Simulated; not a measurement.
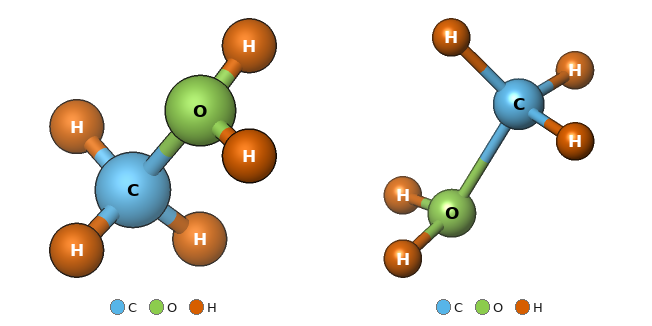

Two views of one molecule.

State: charge +1, singlet. Computed geometry: PBE0-D4/def2-TZVP optimisation. No frequency run is at hand to confirm it as a minimum.

Q: Give the formula.

A: CH₅O⁺, 7 atoms: 1 carbon, 5 hydrogen and 1 oxygen.

Q: Which point group does it belong to?

A: Cs.

Q: How many atoms are distinct by symmetry?

A: 5: 1 C, 1 O, 2 H, 2 H, 1 H.

Cost: the PBE0-D4/def2-TZVP run behind this (7 atoms in its input) needed 5.5 s of wall time on 2 threads of Arm Neoverse V1. The host was shared, and the program was a development build.
